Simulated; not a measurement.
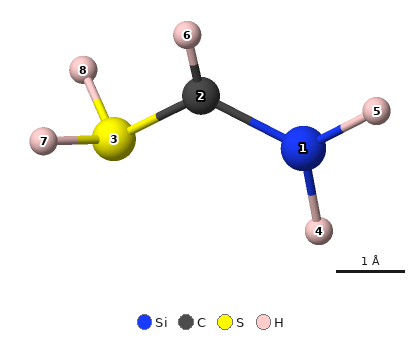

**Figure 1.** The input geometry (ball-and-stick view, seen at a tilt; atoms are numbered from 1 in the order of the input).

## CH5SSi (charge +1): nudged elastic band

The run: nudged elastic band of CH5SSi, charge +1, SMILES [SiH2]=C[SH2+]. Method and program: RHF/def2-TZVP.

It belongs to a series of runs on one base structure; here: band between the two ends. Figures and captions count atoms from 1; the log counts them from 0 in places.

## What the program printed
```
Engine: dft, x86_64-unknown-linux-gnu
Functional definition: HF
  exchange = exact_x
  correlation = 0
1083 factors; their error is unknown
mean field evaluation 1: about -19776.5419 eV, gradient 4.1e1 eV
mean field evaluation 2: about -19779.5259 eV, gradient 2.5e1 eV
mean field evaluation 4: about -19781.2473 eV, gradient 8.1e-1 eV
mean field evaluation 8: about -19781.5155 eV, gradient 4.3e-1 eV
mean field -19781.51568100 eV, -726.9572928839 hartree, gradient 1.3e-5 eV, S^2 0.000000; 0 other end points of the search recorded, 0 dependent functions left out
the calculation of the forces begins
reference -19781.51568100 eV, -726.9572928839 hartree; 20, 20 occupied and 115, 115 virtual orbitals, 1083 factors
1083 factors; their error is unknown
mean field evaluation 16: about -19779.3142 eV, gradient 2.5e1 eV
mean field -19781.34731700 eV, -726.9511056209 hartree, gradient 1.1e-5 eV, S^2 0.000000; 0 other end points of the search recorded, 0 dependent functions left out
[... from here on the field's lines of each further geometry are left out, up to the last ...]
NEB iter   1: max|band force component| = 1.719e0 eV/Å  barrier→ = 0.4819 eV  barrier← = 0.3135 eV  Δτ_max = 0.1840 Å  (297 SCF iters)
NEB iter   2: max|band force component| = 5.714e-1 eV/Å  barrier→ = 0.3368 eV  barrier← = 0.1684 eV  Δτ_max = 0.0348 Å  (220 SCF iters)
NEB iter   3: max|band force component| = 3.243e-1 eV/Å  barrier→ = 0.3258 eV  barrier← = 0.1574 eV  CI = image 4  Δτ_max = 0.1438 Å  (217 SCF iters)
NEB iter   4: max|band force component| = 1.593e-1 eV/Å  barrier→ = 0.3318 eV  barrier← = 0.1635 eV  CI = image 4  Δτ_max = 0.0201 Å  (219 SCF iters)
NEB iter   5: max|band force component| = 5.262e-2 eV/Å  barrier→ = 0.3315 eV  barrier← = 0.1632 eV  CI = image 4  Δτ_max = 0.0077 Å  (224 SCF iters)
the calculation of the forces begins
reference -19781.34346326 eV, -726.9509639985 hartree; 20, 20 occupied and 115, 115 virtual orbitals, 1083 factors
1083 factors; their error is unknown
mean field -19781.18423410 eV, -726.9451124349 hartree, gradient 2.3e-5 eV, S^2 0.000000; 1 other end points of the search recorded, 0 dependent functions left out
the calculation of the forces begins
reference -19781.18423410 eV, -726.9451124349 hartree; 20, 20 occupied and 115, 115 virtual orbitals, 1083 factors
NEB iter   6: max|band force component| = 1.657e-2 eV/Å  barrier→ = 0.3314 eV  barrier← = 0.1631 eV  CI = image 4  Δτ_max = 0.0000 Å  (617 SCF iters)
```

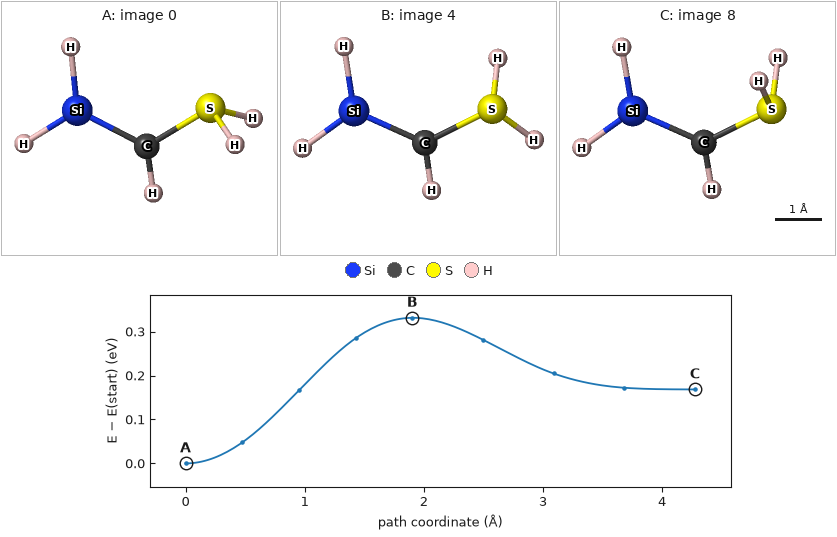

**Figure 2.** Images of the last band (counted from 0; ball-and-stick, seen at a tilt) above the energy along the path; the line is a cubic interpolation that uses the forces. The highest image is number 4, 0.331 eV above the start and 0.163 eV above the end (the climbing image); the end lies 0.168 eV above the start. The path is 4.28 Å long. The band converged in 6 iterations.

```
Total energy: -19781.18423410 eV, -726.9451124349 hartree
Atom 0 at    -1.215474     0.814617    -0.387425 Å, force    -0.000633    -0.007622    -0.002004 eV/Å
Atom 1 at     0.380190     0.384033     0.021418 Å, force    -0.006161     0.011718    -0.001073 eV/Å
Atom 2 at     1.154860    -1.178516    -0.173018 Å, force     0.001090    -0.000748     0.000917 eV/Å
Atom 3 at    -2.176598    -0.181930    -0.850015 Å, force    -0.000573     0.001178     0.000252 eV/Å
Atom 4 at    -1.642964     2.197520    -0.239250 Å, force     0.000905     0.001453     0.000424 eV/Å
Atom 5 at     1.084591     1.126804     0.348418 Å, force     0.005217    -0.006274     0.002075 eV/Å
Atom 6 at     2.066111    -1.141041     0.801022 Å, force     0.001152     0.001922    -0.000832 eV/Å
Atom 7 at     0.349285    -2.021487     0.478852 Å, force    -0.000996    -0.001626     0.000241 eV/Å
Dipole moment:     0.034142    -0.272612     0.205091 e Å
this run last wrote the band of iteration 6 to [file]
```

## The last band as extended XYZ (Å, eV, eV/Å)
```
8
Properties=species:S:1:pos:R:3:forces:R:3 image=0 energy=-19781.51568
Si   -0.8251    0.9502   -0.9330    0.0015   0.0000   0.0031
C     0.1277    0.2902    0.3268    0.0005   0.0025   0.0018
S     0.5596   -1.3770    0.3268    0.0000   0.0006   0.0000
H    -1.2910    0.1139   -2.0333   -0.0010  -0.0008  -0.0020
H    -1.1818    2.3617   -0.9179   -0.0004   0.0001  -0.0012
H     0.4881    0.8750    1.1518   -0.0006  -0.0016  -0.0013
H     1.8792   -1.3950    0.5320   -0.0004  -0.0006   0.0001
H     0.2432   -1.8189    1.5469    0.0005  -0.0003  -0.0004
8
Properties=species:S:1:pos:R:3:forces:R:3 image=1 energy=-19781.46786
Si   -0.9586    0.9138   -0.8325    0.0019   0.0038  -0.0078
C     0.2360    0.3188    0.2380   -0.0196  -0.0194   0.0214
S     0.7321   -1.3344    0.2082   -0.0459  -0.0026   0.0155
H    -1.6096    0.0289   -1.7922    0.0409   0.0159  -0.0463
H    -1.3736    2.3072   -0.7611    0.0049   0.0043  -0.0073
H     0.6951    0.9315    0.9898   -0.0458  -0.0075   0.0461
H     2.0034   -1.2884    0.6096    0.0143  -0.0228  -0.1145
H     0.2752   -1.8775    1.3402    0.0494   0.0284   0.0930
8
Properties=species:S:1:pos:R:3:forces:R:3 image=2 energy=-19781.34937
Si   -1.0725    0.8793   -0.7066    0.0030   0.0035  -0.0277
C     0.3046    0.3399    0.1479   -0.0123  -0.0191   0.0230
S     0.8956   -1.2924    0.0764   -0.0746  -0.0082   0.0136
H    -1.8688   -0.0471   -1.5046    0.0394   0.0271  -0.0752
H    -1.5066    2.2630   -0.5853   -0.0005   0.0072  -0.0015
H     0.8587    0.9887    0.7986   -0.0580  -0.0223   0.0814
H     2.0758   -1.1871    0.6862    0.0516  -0.0187  -0.1595
H     0.3132   -1.9443    1.0873    0.0514   0.0305   0.1460
8
Properties=species:S:1:pos:R:3:forces:R:3 image=3 energy=-19781.23065
Si   -1.1593    0.8474   -0.5575   -0.0076  -0.0060  -0.0262
C     0.3468    0.3598    0.0745   -0.0069   0.0046   0.0179
S     1.0394   -1.2421   -0.0546   -0.0461  -0.0144  -0.0060
H    -2.0572   -0.1154   -1.1879    0.0135   0.0227  -0.0569
H    -1.5921    2.2284   -0.4084    0.0000   0.0081   0.0030
H     0.9892    1.0538    0.5827   -0.0269  -0.0312   0.0611
H     2.0923   -1.1319    0.7549    0.0533   0.0046  -0.0995
H     0.3409   -1.9998    0.7963    0.0207   0.0115   0.1067
8
Properties=species:S:1:pos:R:3:forces:R:3 image=4 energy=-19781.18423
Si   -1.2155    0.8146   -0.3874   -0.0006  -0.0076  -0.0020
C     0.3802    0.3840    0.0214   -0.0062   0.0117  -0.0011
S     1.1549   -1.1785   -0.1730    0.0011  -0.0007   0.0009
H    -2.1766   -0.1819   -0.8500   -0.0006   0.0012   0.0003
H    -1.6430    2.1975   -0.2392    0.0009   0.0015   0.0004
H     1.0846    1.1268    0.3484    0.0052  -0.0063   0.0021
H     2.0661   -1.1410    0.8010    0.0012   0.0019  -0.0008
H     0.3493   -2.0215    0.4789   -0.0010  -0.0016   0.0002
8
Properties=species:S:1:pos:R:3:forces:R:3 image=5 energy=-19781.23425
Si   -1.2291    0.7799   -0.1964    0.0045  -0.0154   0.0174
C     0.4279    0.4238   -0.0375    0.0052   0.0254  -0.0085
S     1.2529   -1.0991   -0.2593    0.0319   0.0185   0.0093
H    -2.2166   -0.2662   -0.4440    0.0056  -0.0187   0.0461
H    -1.6715    2.1627   -0.0959   -0.0018  -0.0052  -0.0097
H     1.1449    1.2184    0.0698    0.0163   0.0133  -0.0424
H     1.9608   -1.2247    0.8677   -0.0406  -0.0219   0.0638
H     0.3308   -1.9948    0.0957   -0.0210   0.0039  -0.0760
8
Properties=species:S:1:pos:R:3:forces:R:3 image=6 energy=-19781.31099
Si   -1.2035    0.7621   -0.0172    0.0034  -0.0058   0.0115
C     0.4722    0.4686   -0.1159    0.0083   0.0241  -0.0092
S     1.3085   -1.0412   -0.3123    0.0141   0.0110   0.0184
H    -2.1686   -0.3334   -0.0141    0.0153  -0.0142   0.0353
H    -1.6912    2.1327    0.0246   -0.0079  -0.0054  -0.0093
H     1.1643    1.2872   -0.2016    0.0103   0.0015  -0.0280
H     1.7901   -1.3342    0.9018   -0.0397  -0.0187   0.0347
H     0.3282   -1.9419   -0.2653   -0.0037   0.0075  -0.0534
8
Properties=species:S:1:pos:R:3:forces:R:3 image=7 energy=-19781.34346
Si   -1.1603    0.7689    0.1449   -0.0084   0.0036   0.0130
C     0.4871    0.4947   -0.2071    0.0029   0.0080  -0.0133
S     1.3377   -1.0106   -0.3420    0.0076   0.0023   0.0170
H    -2.0670   -0.3403    0.4272    0.0065  -0.0026   0.0047
H    -1.6920    2.1239    0.1382   -0.0036  -0.0013  -0.0048
H     1.1394    1.3088   -0.4646    0.0047  -0.0072  -0.0024
H     1.5605   -1.4319    0.9079   -0.0087  -0.0029  -0.0024
H     0.3948   -1.9135   -0.6046   -0.0009   0.0001  -0.0118
8
Properties=species:S:1:pos:R:3:forces:R:3 image=8 energy=-19781.34732
Si   -0.7539    0.8421   -0.8175   -0.0017  -0.0015  -0.0021
C     0.2280    0.4624    0.5282    0.0016  -0.0083  -0.0010
S     0.9259   -1.0584    0.9837    0.0003   0.0121   0.0031
H    -1.1245   -0.1779   -1.7943   -0.0012   0.0005   0.0011
H    -1.2382    2.2013   -1.0101    0.0016   0.0012  -0.0012
H     0.5017    1.2155    1.2431    0.0007  -0.0002   0.0046
H    -0.0678   -1.9480    0.9723   -0.0059  -0.0031   0.0014
H     1.5287   -1.5370   -0.1054    0.0047  -0.0005  -0.0059
```

This output came from the following input.

## The input
```yaml
crystal:
  periodic: [false, false, false]
  atoms:
    - { symbol: Si, position_ang: [-0.825089, 0.950193, -0.933035] }
    - { symbol: C, position_ang: [0.127699, 0.290234, 0.326838] }
    - { symbol: S, position_ang: [0.559574, -1.377, 0.326764] }
    - { symbol: H, position_ang: [-1.290964, 0.113863, -2.033285] }
    - { symbol: H, position_ang: [-1.181777, 2.361655, -0.917886] }
    - { symbol: H, position_ang: [0.488086, 0.874954, 1.151758] }
    - { symbol: H, position_ang: [1.87924, -1.395037, 0.531983] }
    - { symbol: H, position_ang: [0.243231, -1.818862, 1.546864] }
total_charge: 1
basis:
  gaussian: { orbitals: def2-TZVP }
hamiltonian:
  xc: hf
neb:
  order_check: false
  images: 7
  f_tol: 0.05
  max_iterations: 60
  initial_path: idpp
  final_atoms:
    - { symbol: Si, position_ang: [-0.73646282, 0.8482674, -0.82690999] }
    - { symbol: C, position_ang: [0.22085115, 0.45947502, 0.53379507] }
    - { symbol: S, position_ang: [0.90478884, -1.06589802, 0.99522496] }
    - { symbol: H, position_ang: [-1.09445861, -0.16648616, -1.81387821] }
    - { symbol: H, position_ang: [-1.21195904, 2.21021106, -1.0224819] }
    - { symbol: H, position_ang: [0.48535992, 1.20867979, 1.25610242] }
    - { symbol: H, position_ang: [-0.09220027, -1.95141829, 0.96348095] }
    - { symbol: H, position_ang: [1.52408081, -1.5428308, -0.08533231] }
```

Launched with:
```bash
dft run input.yaml --threads 2 --pin off --max-ram 3072MiB --backend cpu --events-out ev --progress --plain --runs-dir out
```

## Results in brief

| quantity | value |
| --- | --- |
| outcome | converged |
| highest image above the start | 0.331 eV |
| highest image above the end | 0.163 eV |
| hardware | 2 threads of Intel Xeon (Sapphire Rapids), 16 GiB of memory available, shared host |
| wall time | 53 s (CPU time 99 s) |
| peak memory | 0.29 GiB |

## Remarks

Whether the highest image is a saddle point, and of what order, was not checked.
